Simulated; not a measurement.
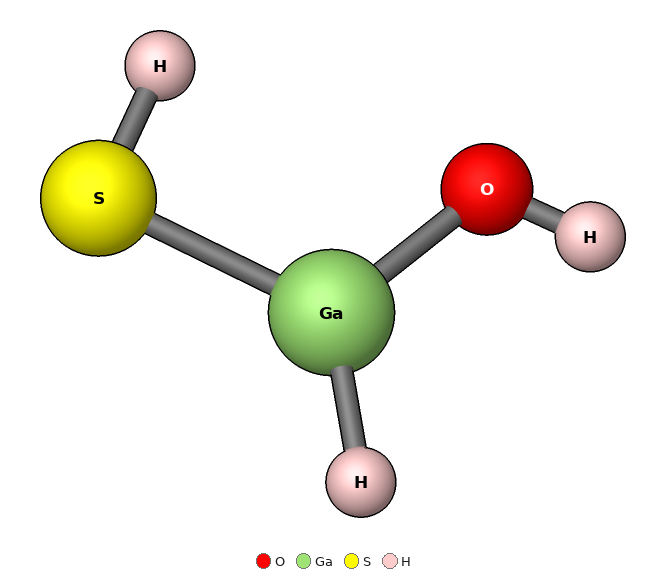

The geometry was computed by an optimisation with PBE0-D4/def2-TZVP. No frequency run is at hand to confirm it as a minimum. Level of theory: RKS PBE0-D4/def2-TZVPP.

What does the calculation give?

The species is GaH3OS (`[OH][GaH][SH]`).
- HOMO energy (Kohn–Sham orbital): −7.66 eV
- LUMO energy (Kohn–Sham orbital): −0.87 eV
- HOMO–LUMO gap: 6.80 eV

Run time: the PBE0-D4/def2-TZVPP run behind this (6 atoms in its input) took 2.3 s of wall time on 2 threads of Intel Xeon Platinum 8259CL. The host was shared, and the program was a development build.
